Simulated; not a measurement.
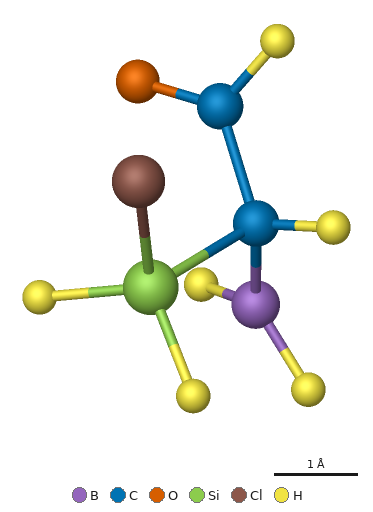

This is the input geometry for a relaxation of C2H6BClOSi. The picture is a ball-and-stick view, seen from a free direction.

The start comes from PBE-D4/def2-SVP.

All numbers below come from an electronic-structure code, RKS PBE0-D4/def2-TZVP.

Input
```yaml
crystal:
  periodic: [false, false, false]
  atoms:
    - {symbol: B, position_ang: [0.052086, -1.335837, 0.993086]}
    - {symbol: C, position_ang: [0.112020, 0.158479, 0.565084]}
    - {symbol: C, position_ang: [1.467119, 0.680690, 0.131323]}
    - {symbol: O, position_ang: [2.200350, 0.120461, -0.656800]}
    - {symbol: Si, position_ang: [-1.063151, 0.231628, -0.955937]}
    - {symbol: Cl, position_ang: [-1.001817, 2.184430, -1.679813]}
    - {symbol: H, position_ang: [0.917121, -2.110269, 0.640403]}
    - {symbol: H, position_ang: [-0.888119, -1.731125, 1.656583]}
    - {symbol: H, position_ang: [-0.402383, 0.837638, 1.281757]}
    - {symbol: H, position_ang: [1.758469, 1.663778, 0.610593]}
    - {symbol: H, position_ang: [-2.462785, -0.062418, -0.512116]}
    - {symbol: H, position_ang: [-0.612010, -0.692656, -2.040363]}
basis:
  gaussian: {orbitals: def2-TZVP}
hamiltonian: {xc: pbe0, dispersion: d4}
relax: {f_tol: 0.005, max_steps: 150}
```

Launched with:
```bash
dft run in.yaml --threads 4 --pin off --events-out ev --progress --plain --max-ram 10444MiB
```

### Predict the outcome.

H7 moves most after the best rigid fit: 0.079 Å. Largest moves by element: H 0.079 Å, Cl 0.046 Å, O 0.032 Å, C 0.026 Å, Si 0.017 Å, B 0.013 Å. Near-neighbour distances that change, for instance: Si5–Cl6 2.084 → 2.053 Å, C2–Si5 1.924 → 1.898 Å, C3–H10 1.132 → 1.110 Å, B1–H7 1.213 → 1.192 Å. The energy falls by 1.37 kcal/mol in 9 accepted moves (11 points after the start). The largest force component goes from 0.85 to 0.0032 eV/Å. The line search rejected the trial steps at points 4, 10 of the run, counted from 0. The run took 72 s on 4 threads of Arm Neoverse V1, on a shared host.

Step by step:

| step | E − E(0), kcal/mol | largest force component, eV/Å | note |
| --- | --- | --- | --- |
| 0 | 0.00 | 0.8532 |  |
| 1 | -1.25 | 0.1661 |  |
| 2 | -1.30 | 0.1969 |  |
| 3 | -1.36 | 0.0583 |  |
| 4 | -1.36 | 0.0849 | rejected |
| 5 | -1.36 | 0.0194 |  |
| 6 | -1.37 | 0.0167 |  |
| 7 | -1.37 | 0.0161 |  |
| 8 | -1.37 | 0.0075 |  |
| 9 | -1.37 | 0.0053 |  |
| 10 | -1.37 | 0.0077 | rejected |
| 11 | -1.37 | 0.0032 |  |

The structure at the end:

```xyz
12

B     0.0573   -1.3297    1.0038
C     0.1069    0.1473    0.5463
C     1.4504    0.6627    0.1234
O     2.1722    0.1059   -0.6570
Si   -1.0524    0.2445   -0.9537
Cl   -1.0299    2.1780   -1.6444
H     0.9346   -2.0815    0.7114
H    -0.8889   -1.7155    1.6251
H    -0.3904    0.8205    1.2567
H     1.7506    1.6246    0.5884
H    -2.4317   -0.0695   -0.5220
H    -0.6019   -0.6426   -2.0441
```

The end point in the same view:

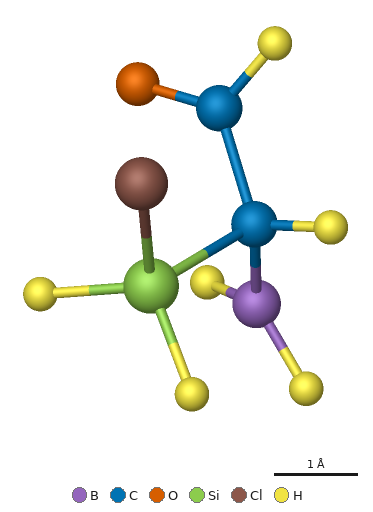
